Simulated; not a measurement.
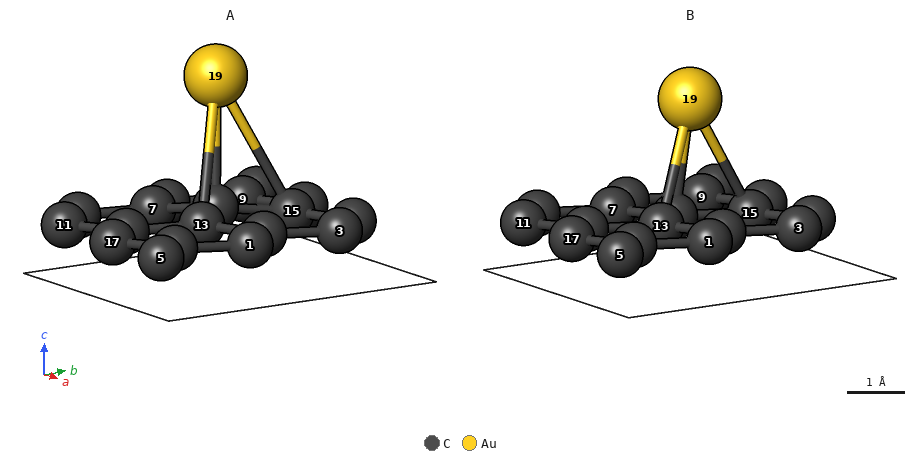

Two geometries of a slab of composition AuC18, drawn at one scale. One is the start of a relaxation, the other its converged end. The picture is a ball-and-stick view of the cell of the calculation, outlined in the plane, without the vacuum (origin shifted), seen slightly off an axis.

All numbers below come from an electronic-structure code, DFT PBE, scalar-relativistic, plane waves, PAW. Settings: plane-wave cutoff 420 eV; k-point mesh 2 × 2 × 1; occupations fermi dirac; smearing width 0.02 eV; collinear spin; atoms relaxed in a fixed cell; force threshold 0.03 eV/Å; at most 60 steps.

Question: Which geometry has the lower energy?

Answer: Structure A is the relaxed one. It is Au on graphene monolayer, set down by a guess. The run was meant to prepare an end point of a later path (adatom hop) calculation, from a guessed geometry; whether the relaxed structure still is that end point isn't judged here. The atom that moves furthest relative to the structure's centre is the Au atom (0.54 Å at 45° to the normal (+c side)). By element the largest moves are Au 0.54 Å, C 0.16 Å. The lattice vectors keep their values. Near-neighbour distances that change, for instance: Au–C 2.438 → 2.864 Å, Au–C 2.506 → 2.866 Å, Au–C 2.160 → 2.339 Å, C–C 1.424 → 1.445 Å. Among the angles between lasting bonds that change: C–C–Au 83.0° → 95.4°, C–C–Au 86.2° → 95.6°, C–C–Au 100.9° → 95.7°. Over 4 accepted moves (5 points after the start) the energy falls by 0.442 eV per cell of the calculation. Largest force component: 2 eV/Å at the start, 0.01 eV/Å at the end. 1 step only repeated the SCF at the same geometry.

Limits of the set-up: the periodic images lie only 7.4 Å apart, so the values are limited by the cell's size.

The PBE relaxation behind this (19 atoms in its input) took 1.8 min (wall time) on 2 threads (processor not recorded). Launch command: `dft run input.yaml --threads 2 --pin off --max-ram 5120MiB --backend cpu --events-out ev --progress --plain --runs-dir out`. The program was a development build.
